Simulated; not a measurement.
# Phonon sideband

A model of a colour centre with displaced harmonic modes; the modes are chosen for illustration and stand for no material. The left panel shows three vibrations and how strongly an electronic transition excites each, the right one the spectrum that follows at 150 K. The transition without any vibration lies at 4.791 eV (dashed).

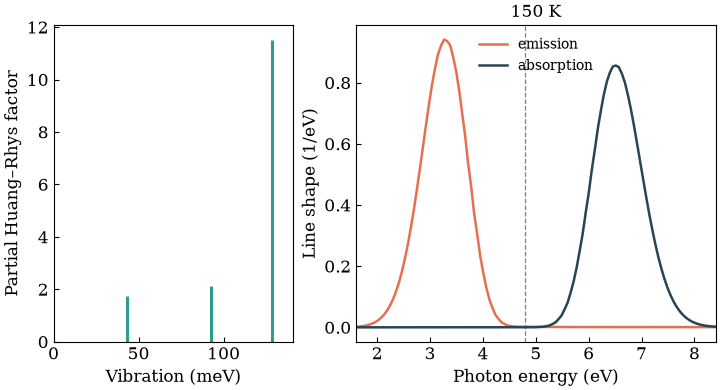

The Huang–Rhys factors add up to 15.37, the mean number of quanta that the transition leaves behind at low temperature. The mode at 128.2 meV carries the largest part of the relaxation energy, which is 1.75 eV in all. At absolute zero the zero-phonon line has a share exp(−15.37) = 2.1 × 10⁻⁷ of the line shape, before the factor of the photon energy that emission and absorption add, so the spectrum is all sideband. Emission peaks at 3.264 eV and absorption at 6.513 eV, on either side of the zero-phonon line.

Values given without a source come from calculations.

Cost of the run (sum-sidebands (post-processing)): 0.57 s of wall time on 1 thread of Arm Neoverse N1, shared host.
